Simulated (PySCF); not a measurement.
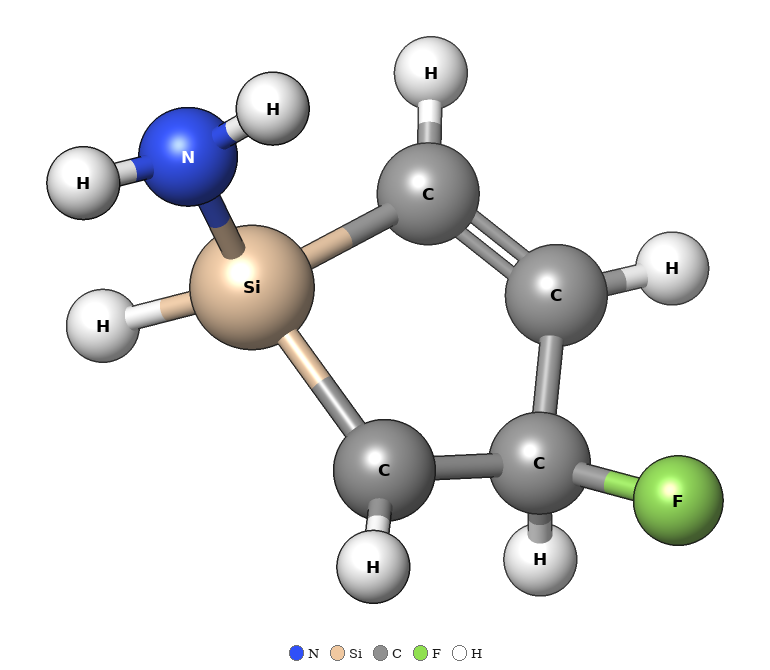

State: neutral, doublet. Computed geometry: GFN2-xTB optimisation. No frequency run is at hand to confirm it as a minimum. Level of theory: UKS B3LYP, pcH-1 on C F H N Si, non-relativistic (PySCF 2.14.0).

> What is the isotropic g value?

2.00246.

> What is the ⟨S²⟩ of the determinant?

0.753.

The geometry is semi-empirical. Around Si such bond lengths and angles can be off by a tenth of an ångström or more and by several degrees, and values that hang on the shape move with them.

Cost: the PySCF run behind this (14 atoms in its input) took 33 s of wall time on one thread of AMD EPYC 9B45, with a peak memory of 0.93 GiB. The host was shared with other jobs.
